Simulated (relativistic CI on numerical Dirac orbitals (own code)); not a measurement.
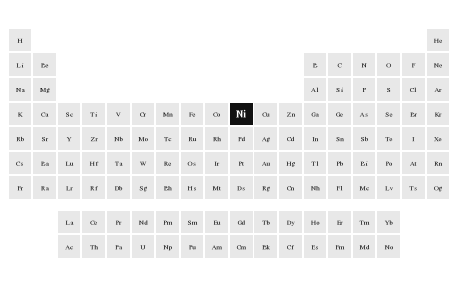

**Figure 1.** The place of nickel in the periodic table.

**Relativistic CI calculation, with input and output: Ni**

System: Ni.
Method: Dirac-Coulomb-Breit CI, KLI orbitals optimised for each configuration, model QED (radiative potential, 1s self-energy scaled to tabulated hydrogen-like ionisation energies), numerical settings as typed (relativistic CI on numerical Dirac orbitals, in-house).

## Input
```
atom Ni  Z=28  charge=0  electrons=28
nucleus A=58  rms_radius_fm=3.7757
hamiltonian dirac-coulomb  breit=on  qed=on  c_scale=1
orbitals kli  potential=per-configuration
slater_scale 1
correlation none
mixing on
grid step=0.0125 r_max=149
scf mixing=0.4 start=green max_iterations=6 tolerance=2e-08 node_fill=0.05
configurations
  [Ar] 3d8 4s2
  [Ar] 3d9 4s
  [Ar] 3d10
  [Ar] 3d8 4s 4p
  [Ar] 3d9 4p
end
```

Launched within a batch (the task file carries these settings):
```bash
python <driver script> task.json out
```

The program writes its results to a structured record and prints no log; tables and figures of this report are taken from that record.

## Outcome

- outcome: not converged
- hardware: 1 CPU thread, shared host

## What went wrong

One thing in this input was made wrong on purpose: iterations. The run did not meet its convergence test, so its last values are not results. To bear in mind: SCF of 1s2 2s2 2p6 3s2 3p6 3d8 4s2 did not converge.
